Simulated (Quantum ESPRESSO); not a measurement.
# Moments of CoPd from a parallel start

Wanted: the size of the moments of CoPd in the parallel state.

Method: PBE; plane waves with GBRV 1.5 PBE potentials, no spin-orbit coupling, in Quantum ESPRESSO 7.5.

## (1) Starting point

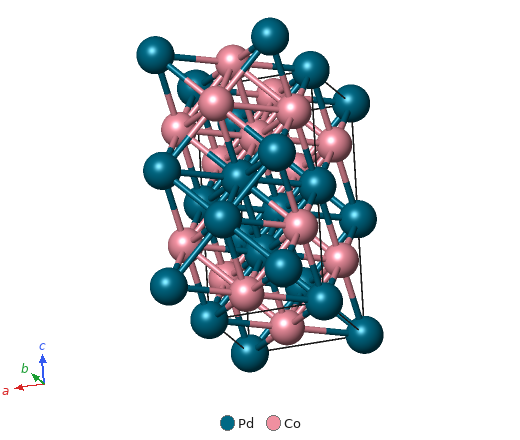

Start, viewed from a free direction; palladium blue, cobalt pink. 1×2×1 cells are drawn. Some periodic images of atoms are drawn too.

The cell was typed by rule, not taken from a database of measured structures.

## (2) Start 1: ferro ++++

The signs are those of the starting moments on the seeded atoms, the atoms that are given a moment.

pw.in reads:

```
&CONTROL
  calculation = 'scf'
  prefix = 'pwscf'
  outdir = './tmp'
  pseudo_dir = './pseudo'
  disk_io = 'nowf'
/
&SYSTEM
  ibrav = 0
  celldm(1) = 8
  nat = 8
  ntyp = 2
  ecutwfc = 40
  ecutrho = 280
  nbnd = 85
  occupations = 'smearing'
  smearing = 'fd'
  degauss = 0.00367493
  nspin = 2
  starting_magnetization(1) = 0
  starting_magnetization(2) = 0.1
/
&ELECTRONS
  conv_thr = 1.6d-08
  electron_maxstep = 150
  mixing_beta = 0.3
/
ATOMIC_SPECIES
Pd    106.4200 pd_pbe_v1.4.uspp.F.UPF
Co     58.9332 co_pbe_v1.2.uspp.F.UPF
CELL_PARAMETERS alat
   0.8781321085370    0.0000000000000    0.0000000000000
   0.0000000000000    0.8781321085370    0.0000000000000
   0.0000000000000    0.0000000000000    1.7562642170741
ATOMIC_POSITIONS crystal
Pd      0.0000000000    0.0000000000    0.0000000000
Co      0.5000000000    0.5000000000    0.0000000000
Pd      0.5000000000    0.0000000000    0.2500000000
Co      0.0000000000    0.5000000000    0.2500000000
Pd      0.0000000000    0.0000000000    0.5000000000
Pd      0.5000000000    0.5000000000    0.5000000000
Co      0.5000000000    0.0000000000    0.7500000000
Co      0.0000000000    0.5000000000    0.7500000000
K_POINTS automatic
9 9 5 0 0 0
```

The run is started by

```
$ OMP_NUM_THREADS=1 mpirun -n 4 pw.x -nk 4 -in pw.in > pw.out
```

Output:

```text
Program PWSCF v.7.5 starts

     Message from routine setup:
     using ibrav=0 with symmetry is DISCOURAGED, use correct ibrav instead

     K-points division:     npool     =       4
     Subspace diagonalization in iterative solution of the eigenvalue problem:

     G-vector sticks info
     --------------------
     sticks:   dense  smooth     PW     G-vecs:    dense   smooth      PW
     Sum        1101     633    185                54983    23641    3871

     Using Slab Decomposition

     bravais-lattice index     =            0
     lattice parameter (alat)  =       8.0000  a.u.
     unit-cell volume          =     693.3931 (a.u.)^3
     number of atoms/cell      =            8
     number of atomic types    =            2
     number of electrons       =       132.00
     number of Kohn-Sham states=           85
     kinetic-energy cutoff     =      40.0000  Ry
     charge density cutoff     =     280.0000  Ry
     scf convergence threshold =      1.6E-08
     mixing beta               =       0.3000
     number of iterations used =            8  plain     mixing
     Exchange-correlation= SLA  PW   PBE  PBE
                           (   1   4   3   4   0   0   0)

     celldm(1)=   8.000000  celldm(2)=   0.000000  celldm(3)=   0.000000
     celldm(4)=   0.000000  celldm(5)=   0.000000  celldm(6)=   0.000000

     crystal axes: (cart. coord. in units of alat)
               a(1) = (   0.878132   0.000000   0.000000 )
               a(2) = (   0.000000   0.878132   0.000000 )
               a(3) = (   0.000000   0.000000   1.756264 )

     reciprocal axes: (cart. coord. in units 2 pi/alat)
               b(1) = (  1.138781  0.000000  0.000000 )
               b(2) = (  0.000000  1.138781  0.000000 )
               b(3) = (  0.000000  0.000000  0.569390 )

     PseudoPot. # 1 for Pd read from file:
     pd_pbe_v1.4.uspp.F.UPF
     Pseudo is Ultrasoft + core correction, Zval = 16.0
     Generated by new atomic code, or converted to UPF format
     Using radial grid of  887 points,  6 beta functions with:
                l(1) =   0
                l(2) =   0
                l(3) =   1
                l(4) =   1
                l(5) =   2
                l(6) =   2
     Q(r) pseudized with  8 coefficients,  rinner =    1.130   1.130   1.130
                                                       1.130   1.130

     PseudoPot. # 2 for Co read from file:
     co_pbe_v1.2.uspp.F.UPF
     Pseudo is Ultrasoft + core correction, Zval = 17.0
     Generated by new atomic code, or converted to UPF format
     Using radial grid of  863 points,  6 beta functions with:
                l(1) =   0
                l(2) =   0
                l(3) =   1
                l(4) =   1
                l(5) =   2
                l(6) =   2
     Q(r) pseudized with  8 coefficients,  rinner =    1.200   1.200   1.200
                                                       1.200   1.200

     atomic species   valence    mass     pseudopotential
     Pd               16.00   106.42000     Pd( 1.00)
     Co               17.00    58.93320     Co( 1.00)

     Starting magnetic structure
     atomic species   magnetization
     Pd              0.000
     Co              0.100

      4 Sym. Ops. (no inversion) found

   Cartesian axes

     site n.     atom                  positions (alat units)
         1        Pd     tau(   1) = (   0.0000000   0.0000000   0.0000000  )
         2        Co     tau(   2) = (   0.4390661   0.4390661   0.0000000  )
         3        Pd     tau(   3) = (   0.4390661   0.0000000   0.4390661  )
         4        Co     tau(   4) = (   0.0000000   0.4390661   0.4390661  )
         5        Pd     tau(   5) = (   0.0000000   0.0000000   0.8781321  )
         6        Pd     tau(   6) = (   0.4390661   0.4390661   0.8781321  )
         7        Co     tau(   7) = (   0.4390661   0.0000000   1.3171982  )
         8        Co     tau(   8) = (   0.0000000   0.4390661   1.3171982  )

     number of k points=    75  Fermi-Dirac smearing, width (Ry)=  0.0037
                       cart. coord. in units 2pi/alat
        k(    1) = (   0.0000000   0.0000000   0.0000000), wk =   0.0024691
        k(    2) = (   0.0000000   0.0000000   0.1138781), wk =   0.0049383
        k(    3) = (   0.0000000   0.0000000   0.2277562), wk =   0.0049383
        k(    4) = (   0.0000000   0.1265312   0.0000000), wk =   0.0049383
        k(    5) = (   0.0000000   0.1265312   0.1138781), wk =   0.0098765
        [... 70 further k-points ...]

     Dense  grid:    54983 G-vectors     FFT dimensions: (  40,  40,  75)

     Smooth grid:    23641 G-vectors     FFT dimensions: (  30,  30,  60)

     Check: negative core charge=   -0.000023
     Generating pointlists ...
     new r_m :   0.2561 (alat units)  2.0491 (a.u.) for type    1
     new r_m :   0.2561 (alat units)  2.0491 (a.u.) for type    2

     Initial potential from superposition of free atoms

     starting charge     125.9999, renormalised to     132.0000

     negative rho (up, down):  1.615E-01 1.616E-01
     Starting wfcs are  100 randomized atomic wfcs

     Self-consistent Calculation

     iteration #  1     ecut=    40.00 Ry     beta= 0.30
     Davidson diagonalization with overlap
     ethr =  1.00E-02,  avg # of iterations =  2.6

     negative rho (up, down):  1.593E-01 1.594E-01

     total energy              =   -1975.80234443 Ry
     estimated scf accuracy    <      42.90377220 Ry

     total magnetization       =     3.62 Bohr mag/cell
     absolute magnetization    =     4.16 Bohr mag/cell

     iteration #  2     ecut=    40.00 Ry     beta= 0.30
     Davidson diagonalization with overlap
     ethr =  1.00E-02,  avg # of iterations =  4.1

     negative rho (up, down):  1.607E-01 1.608E-01

     total energy              =   -1972.34441114 Ry
     estimated scf accuracy    <     260.62301916 Ry

     total magnetization       =     1.66 Bohr mag/cell
     absolute magnetization    =     1.89 Bohr mag/cell

     iteration #  3     ecut=    40.00 Ry     beta= 0.30
     Davidson diagonalization with overlap
     ethr =  1.00E-02,  avg # of iterations =  3.1

     negative rho (up, down):  1.601E-01 1.602E-01

     total energy              =   -1983.97750333 Ry
     estimated scf accuracy    <      34.81695889 Ry

     total magnetization       =     0.84 Bohr mag/cell
     absolute magnetization    =     1.58 Bohr mag/cell

     [... further iterations left out ...]

     iteration # 30     ecut=    40.00 Ry     beta= 0.30
     Davidson diagonalization with overlap
     ethr =  6.02E-11,  avg # of iterations =  1.0

     negative rho (up, down):  1.634E-01 1.609E-01

     total energy              =   -1988.71224733 Ry
     estimated scf accuracy    <       0.00000006 Ry

     total magnetization       =     8.93 Bohr mag/cell
     absolute magnetization    =     9.84 Bohr mag/cell

     iteration # 31     ecut=    40.00 Ry     beta= 0.30
     Davidson diagonalization with overlap
     ethr =  4.81E-11,  avg # of iterations =  1.0

     negative rho (up, down):  1.634E-01 1.609E-01

     total energy              =   -1988.71224733 Ry
     estimated scf accuracy    <       0.00000003 Ry

     total magnetization       =     8.93 Bohr mag/cell
     absolute magnetization    =     9.84 Bohr mag/cell

     iteration # 32     ecut=    40.00 Ry     beta= 0.30
     Davidson diagonalization with overlap
     ethr =  2.62E-11,  avg # of iterations =  1.0

     negative rho (up, down):  1.634E-01 1.609E-01

     total energy              =   -1988.71224733 Ry
     estimated scf accuracy    <       0.00000002 Ry

     total magnetization       =     8.93 Bohr mag/cell
     absolute magnetization    =     9.84 Bohr mag/cell

     iteration # 33     ecut=    40.00 Ry     beta= 0.30
     Davidson diagonalization with overlap
     ethr =  1.67E-11,  avg # of iterations =  1.0

     negative rho (up, down):  1.634E-01 1.609E-01

     Magnetic moment per site  (integrated on atomic sphere of radius R)
     atom   1 (R=0.256)  charge= 14.2046  magn=  0.3659
     atom   2 (R=0.256)  charge= 15.7634  magn=  1.9967
     atom   3 (R=0.256)  charge= 14.2453  magn=  0.3399
     atom   4 (R=0.256)  charge= 15.7999  magn=  1.9562
     atom   5 (R=0.256)  charge= 14.2450  magn=  0.3536
     atom   6 (R=0.256)  charge= 14.2428  magn=  0.3529
     atom   7 (R=0.256)  charge= 15.7666  magn=  1.9867
     atom   8 (R=0.256)  charge= 15.7630  magn=  1.9804

     End of self-consistent calculation

     Number of k-points >= 100: set verbosity='high' to print the bands.

     the Fermi energy is    18.9975 ev

!    total energy              =   -1988.71224733 Ry
     estimated scf accuracy    <          4.3E-09 Ry
     smearing contrib. (-TS)   =      -0.00558044 Ry
     internal energy E=F+TS    =   -1988.70666689 Ry

     The total energy is F=E-TS. E is the sum of the following terms:
     one-electron contribution =    -819.95434372 Ry
     hartree contribution      =     509.45382352 Ry
     xc contribution           =    -256.31605430 Ry
     ewald contribution        =   -1421.89009240 Ry

     total magnetization       =     8.93 Bohr mag/cell
     absolute magnetization    =     9.84 Bohr mag/cell

     convergence has been achieved in  33 iterations

=------------------------------------------------------------------------------=
   JOB DONE.
=------------------------------------------------------------------------------=
```

It took 7.5 min on 4 MPI ranks of Arm Neoverse V2, shared host; peak memory 1.1 GiB; 30 min of CPU time.

Spin moment in the atom's sphere by atom:

```csv
atom,spin moment in the atom's sphere (μB)
Pd1,0.37
Co2,2.00
Pd3,0.34
Co4,1.96
Pd5,0.35
Pd6,0.35
Co7,1.99
Co8,1.98
```

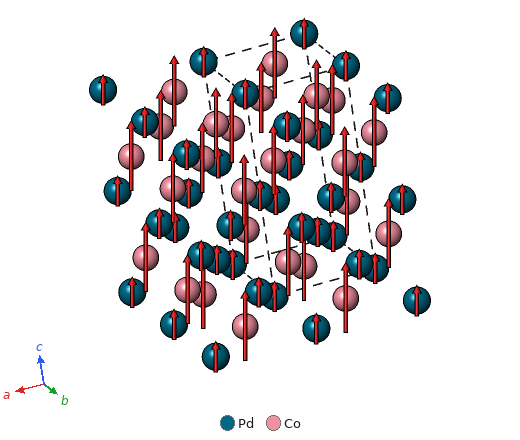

Spin moment in the atom's sphere as arrows, the longest 2.00 μB. Up and down stand for the sign. Arrows give size and sign along the axis of quantisation, drawn up and down the page. Each arrow also spans its atom, so small moments look longer than they are. 2×2×1 cells are drawn. Some periodic images of atoms are drawn too.

Numbers from this step:

| Quantity | Value |
| --- | --- |
| smearing term TS | 0.07593 eV |
| magnetization | 8.934 μB |
| absolute magnetization | 9.84 μB |
| final state | ferromagnetic |

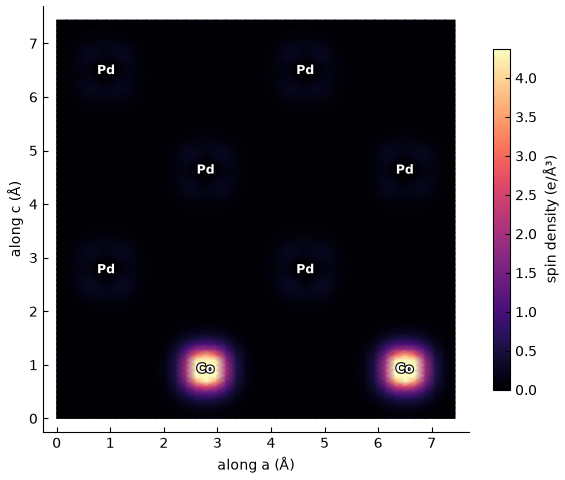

Spin density in the ac plane at fractional y = 0.000, with atoms of Pd and Co within 0.2 Å of it. The map starts off the cell's origin, so that atoms lie inside it.

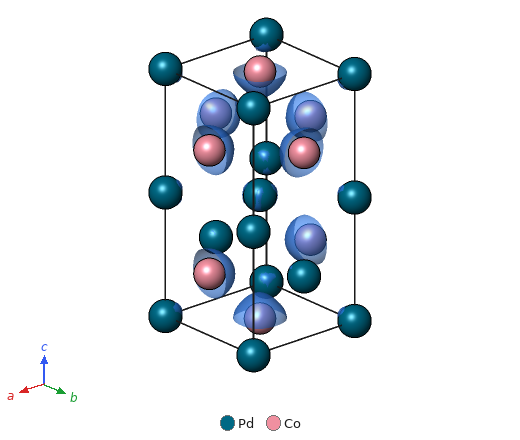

Surface of spin density = 0.25 e/Å³, which holds about 70 % of the integral of its size.

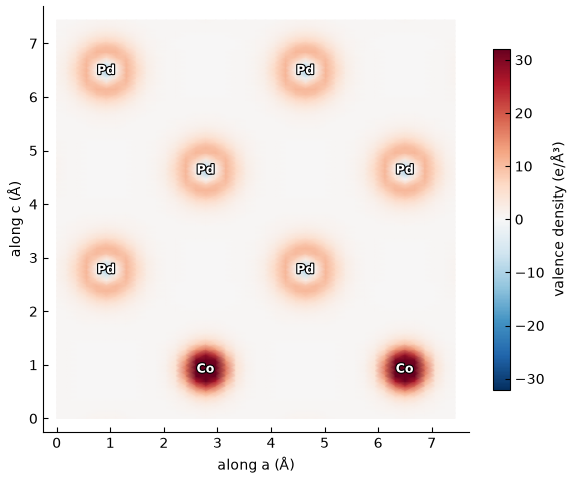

Valence density in the ac plane at fractional y = 0.000, with atoms of Pd and Co within 0.2 Å of it. It is the smooth field of the valence electrons, not physical close to the nuclei. The map starts off the cell's origin, so that atoms lie inside it.

## (3) Run 2 (no spin polarisation)

Edit pw.in of step 2 so:

```diff
@@ -14,3 +14,3 @@
   ecutrho = 280
-  nbnd = 85
+  nbnd = 81
   occupations = 'smearing'
@@ -18,5 +18,2 @@
   degauss = 0.00367493
-  nspin = 2
-  starting_magnetization(1) = 0
-  starting_magnetization(2) = 0.1
 /
```

Output:

```text
[banner, memory and clock lines left out]
Program PWSCF v.7.5 starts

     Message from routine setup:
     using ibrav=0 with symmetry is DISCOURAGED, use correct ibrav instead

     bravais-lattice index     =            0
     lattice parameter (alat)  =       8.0000  a.u.
     unit-cell volume          =     693.3931 (a.u.)^3
     number of atoms/cell      =            8
     number of atomic types    =            2
     number of electrons       =       132.00
     number of Kohn-Sham states=           81
     kinetic-energy cutoff     =      40.0000  Ry
     charge density cutoff     =     280.0000  Ry
     scf convergence threshold =      1.6E-08
     mixing beta               =       0.3000
     number of iterations used =            8  plain     mixing
     Exchange-correlation= SLA  PW   PBE  PBE
                           (   1   4   3   4   0   0   0)

     celldm(1)=   8.000000  celldm(2)=   0.000000  celldm(3)=   0.000000
     celldm(4)=   0.000000  celldm(5)=   0.000000  celldm(6)=   0.000000

     crystal axes: (cart. coord. in units of alat)
               a(1) = (   0.878132   0.000000   0.000000 )
               a(2) = (   0.000000   0.878132   0.000000 )
               a(3) = (   0.000000   0.000000   1.756264 )

     reciprocal axes: (cart. coord. in units 2 pi/alat)
               b(1) = (  1.138781  0.000000  0.000000 )
               b(2) = (  0.000000  1.138781  0.000000 )
               b(3) = (  0.000000  0.000000  0.569390 )

     PseudoPot. # 1 for Pd read from file:
     pd_pbe_v1.4.uspp.F.UPF
     Pseudo is Ultrasoft + core correction, Zval = 16.0

     PseudoPot. # 2 for Co read from file:
     co_pbe_v1.2.uspp.F.UPF
     Pseudo is Ultrasoft + core correction, Zval = 17.0

     atomic species   valence    mass     pseudopotential
     Pd               16.00   106.42000     Pd( 1.00)
     Co               17.00    58.93320     Co( 1.00)

      4 Sym. Ops. (no inversion) found

   Cartesian axes

     site n.     atom                  positions (alat units)
         1        Pd     tau(   1) = (   0.0000000   0.0000000   0.0000000  )
         2        Co     tau(   2) = (   0.4390661   0.4390661   0.0000000  )
         3        Pd     tau(   3) = (   0.4390661   0.0000000   0.4390661  )
         4        Co     tau(   4) = (   0.0000000   0.4390661   0.4390661  )
         5        Pd     tau(   5) = (   0.0000000   0.0000000   0.8781321  )
         6        Pd     tau(   6) = (   0.4390661   0.4390661   0.8781321  )
         7        Co     tau(   7) = (   0.4390661   0.0000000   1.3171982  )
         8        Co     tau(   8) = (   0.0000000   0.4390661   1.3171982  )

     number of k points=    75  Fermi-Dirac smearing, width (Ry)=  0.0037
                       cart. coord. in units 2pi/alat
        k(    1) = (   0.0000000   0.0000000   0.0000000), wk =   0.0049383
        k(    2) = (   0.0000000   0.0000000   0.1138781), wk =   0.0098765
        k(    3) = (   0.0000000   0.0000000   0.2277562), wk =   0.0098765
        k(    4) = (   0.0000000   0.1265312   0.0000000), wk =   0.0098765
        k(    5) = (   0.0000000   0.1265312   0.1138781), wk =   0.0197531
        [... 70 further k-points ...]

     Dense  grid:    54983 G-vectors     FFT dimensions: (  40,  40,  75)

     Smooth grid:    23641 G-vectors     FFT dimensions: (  30,  30,  60)

     Check: negative core charge=   -0.000023

     Initial potential from superposition of free atoms

     starting charge     125.9999, renormalised to     132.0000

     negative rho (up, down):  3.231E-01 0.000E+00
     Starting wfcs are  100 randomized atomic wfcs

     Self-consistent Calculation

     iteration #  1     ecut=    40.00 Ry     beta= 0.30
     Davidson diagonalization with overlap
     ethr =  1.00E-02,  avg # of iterations =  2.0

     negative rho (up, down):  3.186E-01 0.000E+00

     total energy              =   -1973.74732273 Ry
     estimated scf accuracy    <      46.95954017 Ry

     iteration #  2     ecut=    40.00 Ry     beta= 0.30
     Davidson diagonalization with overlap
     ethr =  1.00E-02,  avg # of iterations =  5.4

     negative rho (up, down):  3.216E-01 0.000E+00

     total energy              =   -1971.12663522 Ry
     estimated scf accuracy    <     308.87013280 Ry

     [... further iterations left out ...]

     iteration # 25     ecut=    40.00 Ry     beta= 0.30
     Davidson diagonalization with overlap
     ethr =  2.59E-10,  avg # of iterations =  1.0

     negative rho (up, down):  3.244E-01 0.000E+00

     total energy              =   -1988.57539512 Ry
     estimated scf accuracy    <       0.00000432 Ry

     iteration # 26     ecut=    40.00 Ry     beta= 0.30
     Davidson diagonalization with overlap
     ethr =  2.59E-10,  avg # of iterations =  1.0

     negative rho (up, down):  3.244E-01 0.000E+00

     End of self-consistent calculation

     [... lines left out ...]
     the Fermi energy is    18.7469 ev

!    total energy              =   -1988.57539518 Ry
     estimated scf accuracy    <       0.00000001 Ry
     smearing contrib. (-TS)   =      -0.01442139 Ry
     internal energy E=F+TS    =   -1988.56097379 Ry

     The total energy is F=E-TS. E is the sum of the following terms:
     one-electron contribution =    -820.41959106 Ry
     hartree contribution      =     509.66482159 Ry
     xc contribution           =    -255.91611192 Ry
     ewald contribution        =   -1421.89009240 Ry

     convergence has been achieved in  26 iterations
```

Wall time 3 min (4 MPI ranks); peak memory 0.72 GiB; 12 min of CPU time.

Read from the output:

```
smearing term TS : 0.1962 eV
final state      : non-magnetic (no spin polarisation)
```

## (4) Energies of the orders

An order is kept where moments of 0.15 μB or more survive with the typed signs; meshes match where a doubled cell samples the same k points as the first cell.

Orders:

```csv
start,final state,typed order kept,energy over the lowest (meV a seeded atom),largest site moment (μB),net moment (μB a cell of the first run),mesh matched,CPU time (s)
ferro ++++,ferromagnetic,yes,0,1.997,8.934,yes,1800
no spin polarisation,non-magnetic,-,465.5,0,0,yes,709.6
```

## (5) Summary of results

```
state found           : ferromagnetic (from ferro ++++)
largest site moment   : 2.00 μB
state without moments : 465 meV a seeded atom higher
```

In words: No opposed start was run, so this says nothing of the order that the crystal takes. The cell was built by rule and the atoms were not relaxed, which can move these energies.

[Logs and program files are shortened in this print: banners, set-up blocks, solver, clock and traceback lines can be left out without a mark of their own.]

[Logs are printed without paths, hosts, clocks, repeated set-up lines and the standing remarks that a program may print on its own settings, such as how far it seeks lower states.]

[Hosts, paths, dates, database ids (printed as entryN), source tags and the programs' standing remarks are cut or masked in the printed files.]

[Where a cell is said to come from a database of computed structures, the database is the Materials Project.]
